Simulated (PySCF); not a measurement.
System: C₃H₅O (SMILES [CH2][C@H]1CO1) (doublet).

Input

```
{"job": {"kind": "epr", "basis": "pcH-1"}, "charge": 0, "multiplicity": 2}
C      1.364372    -0.070432    -0.006346
C      0.050623     0.431127    -0.280137
C     -1.174106    -0.307651     0.156117
O     -0.761892     0.849304     0.800041
H      1.578170    -0.531528     0.937998
H      2.151024     0.060115    -0.720640
H     -0.062356     1.032951    -1.179208
H     -2.071578    -0.228144    -0.448103
H     -1.060695    -1.229747     0.715099
```

Run with:

```sh
OMP_NUM_THREADS=1 python probes_run.py task.json out
```

Geometry: GFN2-xTB.

Theory: UKS B3LYP, pcH-1 on C H O, non-relativistic, mean-field spin-orbit, GIAO (PySCF).

What will maps of the electron density, electron localisation function and spin density show?

Answer. C–C (1.43 Å): ρ is about 2 e/Å³ halfway; the ELF peaks at about 0.95 between the atoms; a covalent bond.
C–H (1.08 Å): the density is about 2.1 e/Å³ at the midpoint; the ELF climbs to about 1 towards the hydrogen, as it does in any bond to H; a covalent bond by its length.
C–C (1.50 Å): the density is about 1.6 e/Å³ at the midpoint; the ELF peaks at about 0.85 between the atoms; localised, covalent bonding.
The unpaired spin (1 electron) lies mostly on C1 (about 0.7) and C3 (about 0.1), in electrons by Hirshfeld's partition.

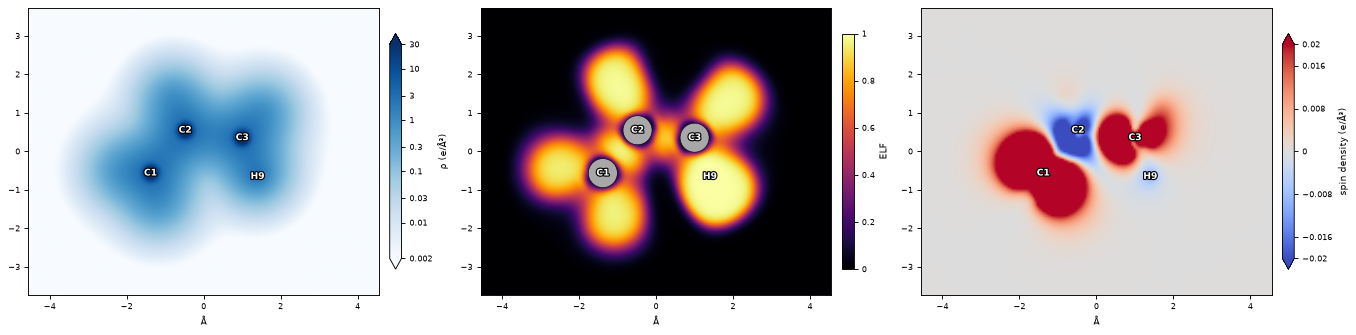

Computed electron density, electron localisation function and spin density on the plane of atoms C2, C3 and H9, in this order. Grey discs cover the atomic cores in the ELF map. 

The PySCF run behind this (9 atoms in its input) took 9.9 s (wall time) on one thread of Arm Neoverse V2, with a peak memory of 0.53 GiB. The host was shared with other jobs.
